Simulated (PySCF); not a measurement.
# Run report: SiH₄, geometry relaxation

System: SiH₄, SMILES [SiH4].
Method: PBE0-D3(BJ)/def2-SVP geometry optimisation, gas phase (PySCF 2.14.0).

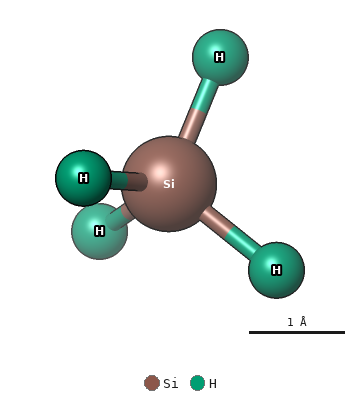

**Figure 1.** The structure as given in the input (ball-and-stick view, seen at a tilt).

**The input**
```
{"job": {"xc": "PBE0", "basis": "def2-SVP", "d3": "d3bj", "grid": 2, "kind": "geom", "shake": 0.01}, "charge": 0, "multiplicity": 1}
Si     0.020344    -0.025893     0.003813
H      1.103525    -0.926019    -0.236620
H     -0.594791    -0.259732     1.309018
H      0.518792     1.378350    -0.059040
H     -1.022921    -0.203531    -1.037875
```

The first line tells a small driver script what to run in PySCF; the rest is the geometry in Å.

Launched with:
```bash
OMP_NUM_THREADS=1 python <driver script> task.json out
```

**What the program printed**
```
step   0  E = -291.65234888  max force = 0.019521
step   1  E = -291.65428018  max force = 0.002319
step   2  E = -291.65430902  max force = 0.000187
step   3  E = -291.65430964  max force = 0.000053
optimisation converged
```

**Trajectory as extended XYZ (Å, eV, eV/Å), 4 frames, from step=0 to step=3**
```
5
Properties=species:S:1:pos:R:3:forces:R:3 step=0 energy=-7936.26465
Si    0.0203   -0.0259    0.0038   -0.7484   1.0038  -0.2685
H     1.1035   -0.9260   -0.2366    0.9908  -0.8655  -0.1707
H    -0.5948   -0.2597    1.3090   -0.1807  -0.1410   0.5739
H     0.5188    1.3783   -0.0590    0.0338   0.0444   0.0135
H    -1.0229   -0.2035   -1.0379   -0.0956  -0.0417  -0.1482
5
Properties=species:S:1:pos:R:3:forces:R:3 step=1 energy=-7936.31720
Si    0.0133   -0.0142   -0.0031   -0.1060   0.0509   0.0462
H     1.1326   -0.9635   -0.2291    0.1193  -0.0842  -0.0376
H    -0.5815   -0.2779    1.3419   -0.0128   0.0202  -0.0236
H     0.5258    1.3866   -0.0571   -0.0017   0.0048  -0.0012
H    -1.0236   -0.2091   -1.0602    0.0013   0.0084   0.0162
5
Properties=species:S:1:pos:R:3:forces:R:3 step=2 energy=-7936.31799
Si    0.0133   -0.0152   -0.0020   -0.0042  -0.0024   0.0096
H     1.1396   -0.9669   -0.2324    0.0086  -0.0007  -0.0063
H    -0.5856   -0.2748    1.3408   -0.0046   0.0041  -0.0035
H     0.5241    1.3864   -0.0566    0.0027  -0.0003  -0.0003
H    -1.0248   -0.2076   -1.0574   -0.0025  -0.0006   0.0005
5
Properties=species:S:1:pos:R:3:forces:R:3 step=3 energy=-7936.31800
Si    0.0133   -0.0155   -0.0016    0.0018  -0.0024   0.0006
H     1.1405   -0.9666   -0.2333   -0.0010   0.0027  -0.0010
H    -0.5867   -0.2742    1.3407   -0.0016   0.0007  -0.0003
H     0.5245    1.3860   -0.0565    0.0012  -0.0004   0.0002
H    -1.0250   -0.2077   -1.0569   -0.0005  -0.0007   0.0006
```

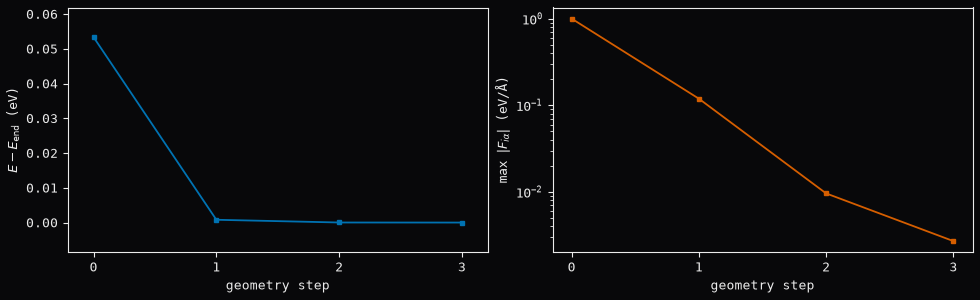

**Figure 2.** Progress of the relaxation, step by step (steps are counted from 0).

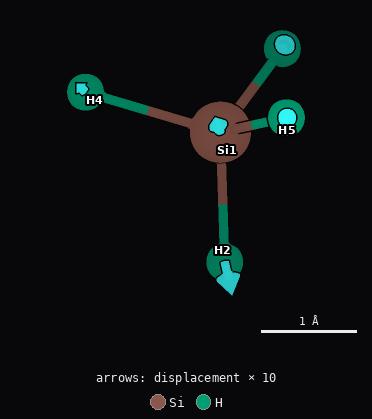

**Figure 3.** The starting structure with the displacements as teal arrows, magnified 10 times (ball-and-stick view, seen at a tilt). The two geometries are laid on each other by the best rigid fit. After 3 geometry steps the energy has fallen by 0.053 eV. Largest force component: 1 eV/Å at the start, 0.0027 eV/Å at the end. The atom that moves furthest after the best rigid fit is H2 (0.043 Å). Largest moves by element: H 0.043 Å, Si 0.025 Å. Among the contacts that change: Si1–H2 1.429 → 1.493 Å, Si1–H3 1.462 → 1.493 Å, Si1–H5 1.485 → 1.493 Å. Among the angles that change: H2–Si1–H3 111.6° → 109.4°. (Atoms are counted from 1 in the order of the input.)

**Summary**

| quantity | value |
| --- | --- |
| outcome | converged |
| total energy | −291.654310 hartree |
| dipole moment | 0.00 D |
| point group | Td |
| hardware | 1 CPU thread, shared host |
| wall time | 3.6 s |
| peak memory | 0.26 GiB |

Hardware: one thread of Arm Neoverse N1. The machine was shared with other jobs.
